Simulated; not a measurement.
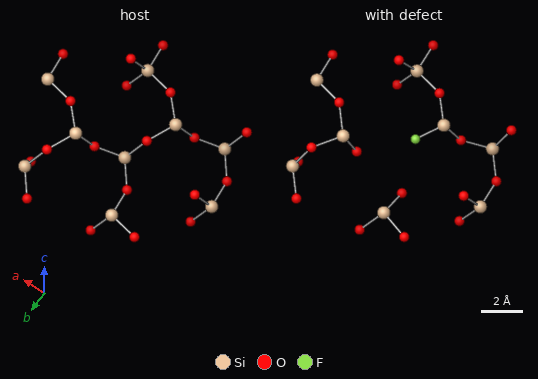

Left: perfect SiO2. Right: the same region with a pair of point defects, after relaxing the atoms in a supercell of 72 sites. A ball-and-stick model of the atoms within 6.0 Å of one point, in a slice 3.4 Å thick across the line of sight, seen from a free direction.

Level of theory: DFT, PBEsol, PAW, plane waves. (plane-wave cutoff 420 eV; k-point mesh 1 × 1 × 1; mesh shifted by (0.25, 0.25, 0.25); collinear spin) Fermi-Dirac smearing of 0.01 eV. A uniform background neutralises the charged cell. The axes drawn are those of the host's conventional cell.

Q: Which defect is it?

A: An oxygen atom is replaced by fluorine and a silicon atom is taken out (a vacancy), the two sites 1.6 Å apart.

The charge state of the cell is −2.

Q: How does the lattice respond?

A: In the host the O atom has 2 Si at 1.62 Å; the F atom ends with 1 Si at 1.57 Å. Around the empty Si site the host had 4 O at 1.62 Å; after relaxation the nearest atoms are 3 O at 1.78 to 1.96 Å, 1 F at 1.80 Å. Of the host's atoms, an oxygen atom moves furthest from its site, by 0.58 Å. The F atom itself moves 0.27 Å from where it was put. The cell's net moment is 1.00 μB.

Limits of the set-up: the cell is charged, on a uniform background, and energies carry no finite-size correction.

Timing: the PBEsol relaxation behind this (71 atoms in its input) took 3.4 min of wall time on 7 threads of Arm Neoverse V2. Command: `dft run in.yaml --threads 7 --pin off --max-ram 26600MiB --runs-dir r --events-out ev --progress --plain`. The machine was shared with other jobs. The program was a development build.
